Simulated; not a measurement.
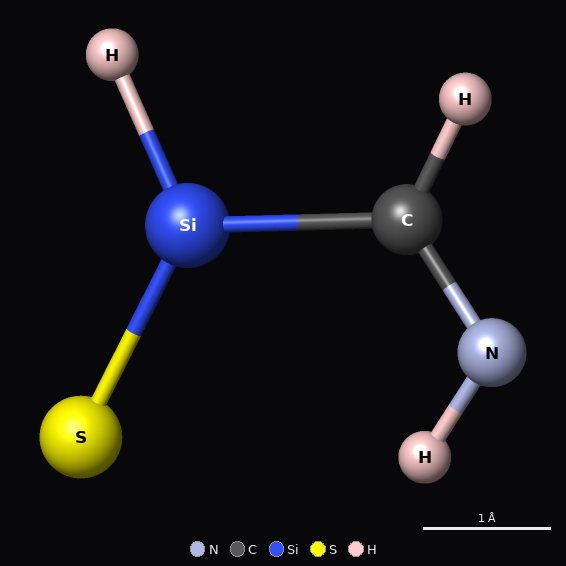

Ball-and-stick drawing of a structure.

Computed geometry: PBE0-D4/def2-TZVP optimisation. No frequency run is at hand to confirm it as a minimum.

Which formula does it have?

Answer. CH3NSSi, 7 atoms: 1 carbon, 3 hydrogen, 1 nitrogen, 1 sulfur and 1 silicon.

Count the bonded pairs by element.

Answer. 1 C–N, 1 C–Si, 1 N–H, 1 S–Si, 1 C–H, 1 Si–H. Sticks follow a distance rule.

How many sets of symmetry-equivalent atoms are there?

Answer. 7: 1 N, 1 C, 1 Si, 1 S, 1 H, 1 H, 1 H.

What is the point group of this geometry?

Answer. Cs.

Timing: the PBE0-D4/def2-TZVP run behind this (7 atoms in its input) took 29 s on 2 threads of Arm Neoverse V1. The host was shared, and the program was a development build.
